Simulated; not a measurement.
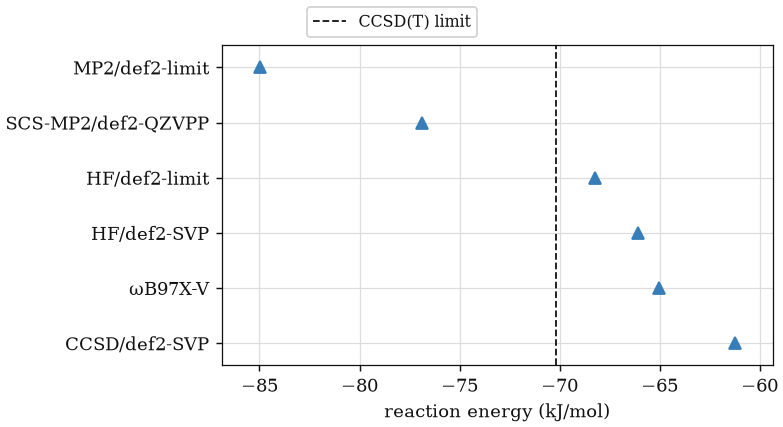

Electronic reaction energy of AlSiH₄F (F[SiH2][AlH2]) + H₂Te ([TeH2]) → SiH₃TeF (F[SiH2][TeH]) + AlH₃ ([AlH3]) (SMILES in brackets) at several levels (functionals in def2-TZVPP unless a basis is named), isolated molecules at PBE0-D4 triple-zeta geometries, minima by their frequencies, no zero-point or thermal terms. The line is frozen-core CCSD(T) at the basis limit (MP2 extrapolated from triple and quadruple zeta, plus CCSD(T) less MP2 in a smaller set). The distance of SCS-MP2/def2-QZVPP, HF/def2-SVP and CCSD/def2-SVP to the limit includes basis error. Core potentials past Kr. The limit lies 6.2 kJ/mol from CCSD(T)/def2-TZVPP, so the line itself is uncertain by a part of that.

Which level comes closest to the line (CCSD(T) limit), and which misses most?

Closest HF/def2-limit (−68.2 kJ/mol), against −70.2 kJ/mol; farthest MP2/def2-limit (−85.0 kJ/mol).

Give the values.

| level | kJ/mol | less CCSD(T) limit |
| --- | --- | --- |
| MP2/def2-limit | −85.0 | −14.8 |
| SCS-MP2/def2-QZVPP | −76.9 | −6.7 |
| HF/def2-limit | −68.2 | 2.0 |
| HF/def2-SVP | −66.1 | 4.1 |
| ωB97X-V | −65.0 | 5.1 |
| CCSD/def2-SVP | −61.2 | 8.9 |
| CCSD(T) limit | −70.2 | 0.0 |

Note: outer-core shells are correlated without core-valence functions, which makes the correlated values less sure; spin-orbit coupling is left out, and with Te it can shift these values.
